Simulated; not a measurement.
# Si$_{2}$N$_{3}$H$_{11}$O: geometry relaxation (part 1 of 2)

Si$_{2}$N$_{3}$H$_{11}$O, computed with RKS revPBE-D4/6-31G*.

The input holds or restrains some coordinates. It belongs to a series of runs on one base structure; here: pulled along the bonds that form and break, towards end A.

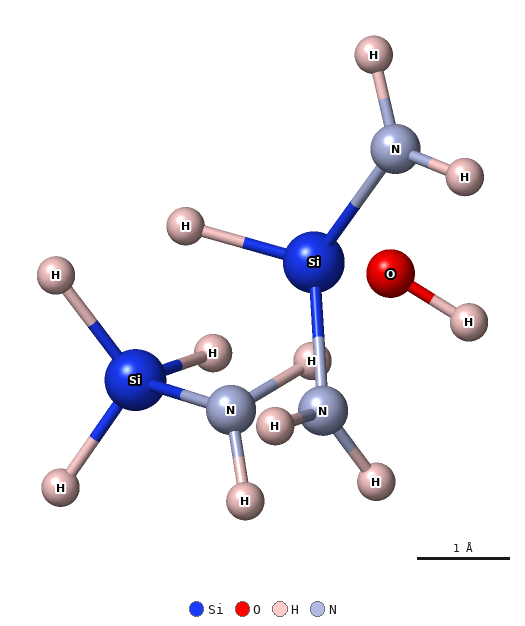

Fig. 1: The input geometry (ball-and-stick view, seen at a tilt). Bond lengths as drawn: H–N 1.06 to 1.31 Å, H–O 1.01 Å, H–Si 1.46 Å and N–Si 1.82 Å.

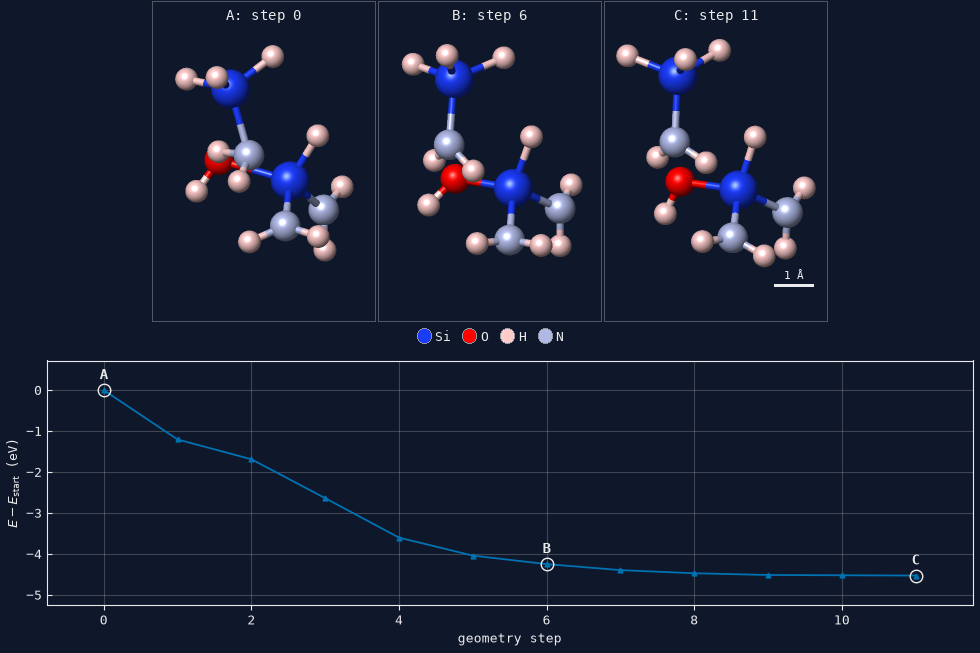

Fig. 2: Frames of the restrained relaxation (ball-and-stick view, seen at a tilt) above the curves, on which the letters mark them (the first geometry is step 0 here and step 1 in the log).

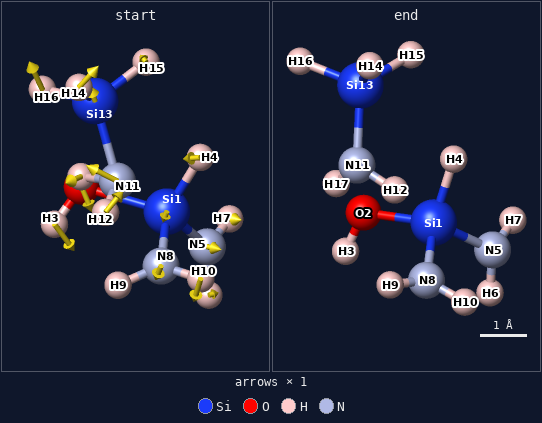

Fig. 3: Before (left) and after (right) the restrained relaxation, at one scale (ball-and-stick view, seen at a tilt). The yellow arrows give the displacements, at true length. H16 moves most after the best rigid fit: 0.91 Å. Largest moves by element: H 0.91 Å, N 0.84 Å, O 0.66 Å, Si 0.45 Å. Among the contacts that change: Si1–O2 2.030 → 1.688 Å, N11–H17 1.311 → 1.038 Å, Si1–N5 1.819 → 1.740 Å, N11–Si13 1.820 → 1.749 Å. Among the angles that change: Si13–N11–H17 80.1° → 115.7°, H4–Si1–N8 109.5° → 123.3°, O2–Si1–N5 109.5° → 118.9°. The energy falls by 4.527 eV in 11 geometry steps. Largest force component: 4 eV/Å at the start, 0.6 eV/Å at the end. (Atoms are counted from 1 in the order of the input.)

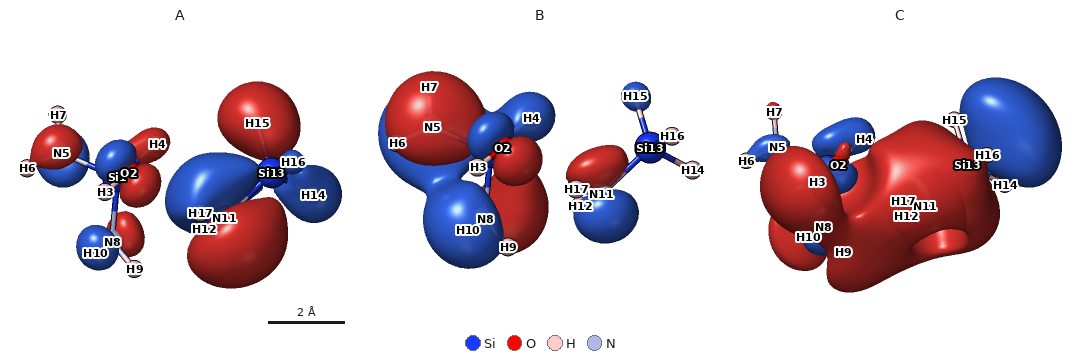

Fig. 4: Three frontier orbitals at ±0.06 Å⁻³ᐟ² (blue and red are the two phases). B is the HOMO−1 (−5.68 eV). Its weight (Hirshfeld) is mainly on N5 (50 %), N8 (20 %) and Si1 (10 %). A is the HOMO (−5.29 eV). C is the LUMO (0.34 eV). By Hirshfeld shares it lies mainly on Si13 (35 %) and N11 (10 %). The HOMO–LUMO gap is 5.63 eV between the orbital energies.

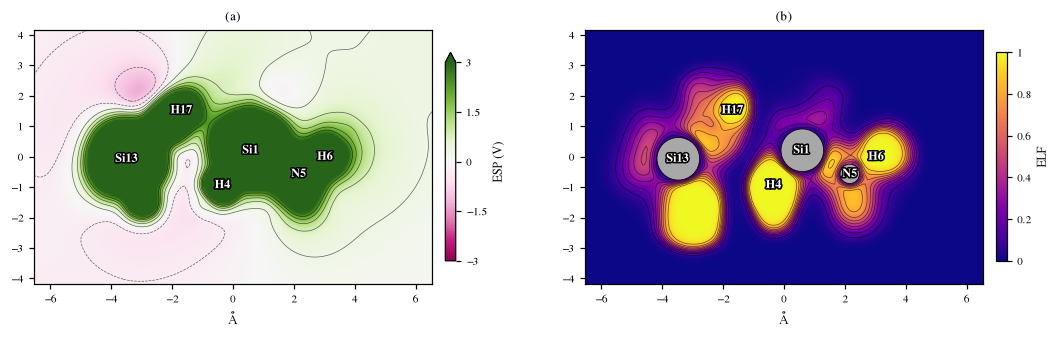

Fig. 5: (a) electrostatic potential; (b) electron localisation function on the plane of atoms H4, Si1 and N5. Grey discs, where drawn, cover atomic cores. Si–N (1.74 Å): the ELF peaks at about 0.90 between the atoms, which marks a polar covalent bond. N–H (1.02 Å): the ELF climbs to about 1 towards the hydrogen, as it does in any bond to H; a covalent bond by its length. Si–H (1.49 Å): the ELF climbs to about 1 towards the hydrogen.

The input that produced these results follows, with the program's output.

The input:
```yaml
crystal:
  periodic: [false, false, false]
  atoms:
    - { symbol: Si, position_ang: [0.0, 0.0, 0.0] }
    - { symbol: O, position_ang: [0.0, 0.0, 2.03] }
    - { symbol: H, position_ang: [-0.9095, -0.2814, 2.3671] }
    - { symbol: H, position_ang: [1.3768, 0.0, -0.4862] }
    - { symbol: "N", position_ang: [-0.8572, 1.4851, -0.6061] }
    - { symbol: H, position_ang: [-1.8773, 1.43, -0.8888] }
    - { symbol: H, position_ang: [-0.3367, 2.4058, -0.6766] }
    - { symbol: "N", position_ang: [-0.8572, -1.4851, -0.6061] }
    - { symbol: H, position_ang: [-1.3922, -2.1014, 0.0704] }
    - { symbol: H, position_ang: [-0.8219, -1.7344, -1.6357] }
    - { symbol: "N", position_ang: [0.7889, -1.8507, 0.6685] }
    - { symbol: H, position_ang: [0.253, -2.7488, 0.4953] }
    - { symbol: Si, position_ang: [2.3861, -1.8976, 1.5397] }
    - { symbol: H, position_ang: [2.905, -3.2623, 1.533] }
    - { symbol: H, position_ang: [3.3341, -1.0139, 0.8674] }
    - { symbol: H, position_ang: [2.2023, -1.4544, 2.9186] }
    - { symbol: H, position_ang: [0.4879, -1.1446, 1.7311] }
basis:
  gaussian: { orbitals: "6-31G*" }
hamiltonian:
  xc: revpbe
  dispersion: d4
relax:
  f_tol: 0.15
  max_steps: 25
  restrain:
    - { distance: [0, 10], at: 3.02, k: 30.0 }
    - { distance: [16, 1], at: 2.21, k: 30.0 }
    - { distance: [0, 1], at: 1.68, k: 30.0 }
    - { distance: [16, 10], at: 1.06, k: 30.0 }
output:
  orbitals: {}
```

Command:
```bash
dft run input.yaml --threads 4 --pin off --max-ram 5120MiB --backend cpu --events-out ev --progress --plain --runs-dir out
```

Output:
```
The last accepted step is kept in [file] (removed where the run ends without a failure and the disk answers)
Engine: dft, aarch64-unknown-linux-gnu
Functional definition: revPBE
  parameter kappa = 1.245
  parameter beta = 0.06672455060314922
  exchange = pbe_x(kappa = kappa, mu = beta*pi^2/3)
  correlation = pbe_c(beta = beta)
1587 factors; their error is unknown
mean field evaluation 1: about -22420.6979 eV, gradient 1.1e2 eV
mean field evaluation 2: about -22308.4573 eV, gradient 2.1e2 eV
mean field evaluation 4: about -22441.1413 eV, gradient 3.0e1 eV
mean field evaluation 8: about -22442.7718 eV, gradient 3.7e-1 eV
mean field evaluation 16: about -22442.6675 eV, gradient 1.2e-3 eV
mean field -22442.66745019 eV, -824.7528166082 hartree, gradient 1.6e-5 eV, S^2 0.000000; 0 other end points of the search recorded, 0 dependent functions left out
the calculation of the forces begins
reference -22442.66750360 eV, -824.7528185710 hartree; 34, 34 occupied and 86, 86 virtual orbitals, 1587 factors
relax step   1: F+E_penalty+E_count = -22443.91680167 eV  Δ(F+E_penalty+E_count) = +0.000e0 eV  max|allowed force component| = 4.041e0 eV/Å  E_restraint = 27.91498867 eV  max|allowed force component, restraints' pulls added| = 3.019e1 eV/Å  Δτ_max = 0.0000 Å  (32 SCF iters, accepted)
  distance Si 0 - N 10 = 2.1200 Å
  distance H 16 - O 1 = 1.2796 Å
  distance Si 0 - O 1 = 2.0300 Å
  distance H 16 - N 10 = 1.3108 Å
these checks for a lower state are left out or cut short: starts, cluster_reference, orbital_swaps, neighbouring_geometries, increment
1587 factors; their error is unknown
mean field -22443.88663542 eV, -824.7976208391 hartree, gradient 1.2e-5 eV, S^2 0.000000; 0 other end points of the search recorded, 0 dependent functions left out
[... from here on the field's lines of each further geometry are left out, up to the last ...]
relax step   2: F+E_penalty+E_count = -22445.12098172 eV  Δ(F+E_penalty+E_count) = -1.204e0 eV  max|allowed force component| = 3.640e0 eV/Å  E_restraint = 12.11676723 eV  max|allowed force component, restraints' pulls added| = 2.034e1 eV/Å  Δτ_max = 0.1948 Å  (36 SCF iters, accepted)
relax step   3: F+E_penalty+E_count = -22445.60371133 eV  Δ(F+E_penalty+E_count) = -4.827e-1 eV  max|allowed force component| = 4.748e0 eV/Å  E_restraint = 3.19868695 eV  max|allowed force component, restraints' pulls added| = 8.399e0 eV/Å  Δτ_max = 0.1947 Å  (36 SCF iters, accepted)
relax step   4: F+E_penalty+E_count = -22446.55383520 eV  Δ(F+E_penalty+E_count) = -9.501e-1 eV  max|allowed force component| = 3.699e0 eV/Å  E_restraint = 0.25152182 eV  max|allowed force component, restraints' pulls added| = 2.835e0 eV/Å  Δτ_max = 0.1948 Å  (37 SCF iters, accepted)
relax step   5: F+E_penalty+E_count = -22447.51721178 eV  Δ(F+E_penalty+E_count) = -9.634e-1 eV  max|allowed force component| = 1.461e0 eV/Å  E_restraint = 0.00849067 eV  max|allowed force component, restraints' pulls added| = 1.087e0 eV/Å  Δτ_max = 0.1949 Å  (29 SCF iters, accepted)
relax step   6: F+E_penalty+E_count = -22447.95664543 eV  Δ(F+E_penalty+E_count) = -4.394e-1 eV  max|allowed force component| = 1.449e0 eV/Å  E_restraint = 0.00927372 eV  max|allowed force component, restraints' pulls added| = 1.250e0 eV/Å  Δτ_max = 0.2000 Å  (29 SCF iters, accepted)
relax step   7: F+E_penalty+E_count = -22448.16405295 eV  Δ(F+E_penalty+E_count) = -2.074e-1 eV  max|allowed force component| = 1.503e0 eV/Å  E_restraint = 0.01714619 eV  max|allowed force component, restraints' pulls added| = 1.503e0 eV/Å  Δτ_max = 0.1937 Å  (29 SCF iters, accepted)
relax step   8: F+E_penalty+E_count = -22448.31061311 eV  Δ(F+E_penalty+E_count) = -1.466e-1 eV  max|allowed force component| = 7.180e-1 eV/Å  E_restraint = 0.01363837 eV  max|allowed force component, restraints' pulls added| = 6.105e-1 eV/Å  Δτ_max = 0.2000 Å  (29 SCF iters, accepted)
relax step   9: F+E_penalty+E_count = -22448.38740645 eV  Δ(F+E_penalty+E_count) = -7.679e-2 eV  max|allowed force component| = 9.159e-1 eV/Å  E_restraint = 0.02057001 eV  max|allowed force component, restraints' pulls added| = 9.159e-1 eV/Å  Δτ_max = 0.1942 Å  (28 SCF iters, accepted)
relax step  10: F+E_penalty+E_count = -22448.42937568 eV  Δ(F+E_penalty+E_count) = -4.197e-2 eV  max|allowed force component| = 5.293e-1 eV/Å  E_restraint = 0.01517356 eV  max|allowed force component, restraints' pulls added| = 1.944e-1 eV/Å  Δτ_max = 0.2000 Å  (30 SCF iters, accepted)
relax step  11: F+E_penalty+E_count = -22448.43653356 eV  Δ(F+E_penalty+E_count) = -7.158e-3 eV  max|allowed force component| = 5.828e-1 eV/Å  E_restraint = 0.01348723 eV  max|allowed force component, restraints' pulls added| = 1.853e-1 eV/Å  Δτ_max = 0.2000 Å  (28 SCF iters, accepted)
the calculation of the forces begins
reference -22447.30594438 eV, -824.9232781253 hartree; 34, 34 occupied and 86, 86 virtual orbitals, 1587 factors
relax step  12: F+E_penalty+E_count = -22448.44342317 eV  Δ(F+E_penalty+E_count) = -6.890e-3 eV  max|allowed force component| = 6.037e-1 eV/Å  E_restraint = 0.01260415 eV  max|allowed force component, restraints' pulls added| = 9.349e-2 eV/Å  Δτ_max = 0.0847 Å  (30 SCF iters, accepted)
  distance Si 0 - N 10 = 3.0362 Å
  distance H 16 - O 1 = 2.2062 Å
  distance Si 0 - O 1 = 1.6885 Å
  distance H 16 - N 10 = 1.0378 Å
1587 factors; their error is unknown
mean field -22447.30588959 eV, -824.9232761119 hartree, gradient 1.8e-5 eV, S^2 0.000000; 1 other end points of the search recorded, 0 dependent functions left out
the calculation of the forces begins
reference -22447.30594438 eV, -824.9232781253 hartree; 34, 34 occupied and 86, 86 virtual orbitals, 1587 factors
Total energy: -22448.44347795 eV, -824.9650817133 hartree
Atom 0 at    -0.281768     0.094245     0.068239 Å, force    -0.222462     0.431240    -0.374580 eV/Å
Atom 1 at    -0.552466     0.221412     1.730013 Å, force    -0.074141    -0.053847     0.267974 eV/Å
Atom 2 at    -1.506554     0.249865     1.950204 Å, force     0.092660    -0.011413    -0.036278 eV/Å
Atom 3 at     1.202181     0.132870    -0.049713 Å, force     0.013097    -0.013385    -0.015550 eV/Å
Atom 4 at    -0.804661     1.388519    -0.971313 Å, force    -0.036035    -0.019762     0.002553 eV/Å
Atom 5 at    -1.798264     1.608391    -1.054739 Å, force     0.012377    -0.001833    -0.003734 eV/Å
Atom 6 at    -0.242378     2.239765    -1.003558 Å, force     0.004719    -0.020249    -0.003571 eV/Å
Atom 7 at    -1.248637    -1.242109    -0.484593 Å, force    -0.010283     0.025630    -0.093488 eV/Å
Atom 8 at    -1.369779    -2.113442     0.027344 Å, force     0.012754     0.018997     0.008700 eV/Å
Atom 9 at    -1.446797    -1.343871    -1.479508 Å, force     0.026194    -0.021524     0.050877 eV/Å
Atom 10 at     1.049680    -2.344526     1.292131 Å, force    -0.214266    -0.073415     0.603657 eV/Å
Atom 11 at     0.769467    -2.382591     0.311679 Å, force     0.011759     0.018255     0.032084 eV/Å
Atom 12 at     2.740796    -2.125040     1.680911 Å, force     0.077943    -0.011831    -0.037445 eV/Å
Atom 13 at     3.512381    -3.320947     1.185639 Å, force    -0.027693     0.043062     0.027249 eV/Å
Atom 14 at     3.428400    -0.909317     1.093251 Å, force    -0.033061    -0.034192     0.048923 eV/Å
Atom 15 at     2.846950    -2.033923     3.179710 Å, force    -0.021704    -0.013850    -0.085059 eV/Å
Atom 16 at     0.383549    -1.773002     1.845903 Å, force     0.388143    -0.261884    -0.392310 eV/Å
Dipole moment:    -0.684784     0.231869    -0.305918 e Å
```

Trajectory as extended XYZ (Å, eV, eV/Å), 12 frames, from step=1 to step=12:
```
17
Properties=species:S:1:pos:R:3:forces:R:3 step=1 energy=-22443.91680
Si    0.0000    0.0000    0.0000   -1.5502  -1.6927  -0.3197
O     0.0000    0.0000    2.0300   -1.2740   0.4844  -0.7925
H    -0.9095   -0.2814    2.3671    0.8784   0.6331  -0.4734
H     1.3768    0.0000   -0.4862    0.4729   1.0930  -0.0822
N    -0.8572    1.4851   -0.6061    0.4442  -0.8641   0.3016
H    -1.8773    1.4300   -0.8888    1.6280   0.4849   0.4957
H    -0.3367    2.4058   -0.6766   -1.1835  -1.2425   0.0388
N    -0.8572   -1.4851   -0.6061   -3.3968   1.5116  -2.3623
H    -1.3922   -2.1014    0.0704    0.6000   0.9119  -1.6874
H    -0.8219   -1.7344   -1.6357   -0.8594   0.3135   1.5942
N     0.7889   -1.8507    0.6685    3.2946  -0.7743   4.0414
H     0.2530   -2.7488    0.4953    1.3391   1.2176   0.6516
Si    2.3861   -1.8976    1.5397   -0.8805  -0.9594  -1.0035
H     2.9050   -3.2623    1.5330    0.5237  -0.7672   0.1184
H     3.3341   -1.0139    0.8674    0.5376   0.5454  -0.2907
H     2.2023   -1.4544    2.9186    0.2290   0.2782   0.8816
H     0.4879   -1.1446    1.7311   -0.8032  -1.1734  -1.1117
```

The revPBE-D4/6-31G* relaxation behind this (17 atoms in its input) took 26 s on 4 threads of Arm Neoverse V1, with a peak memory of 0.19 GiB. The host was shared, so the time is rough. The program was a development build.
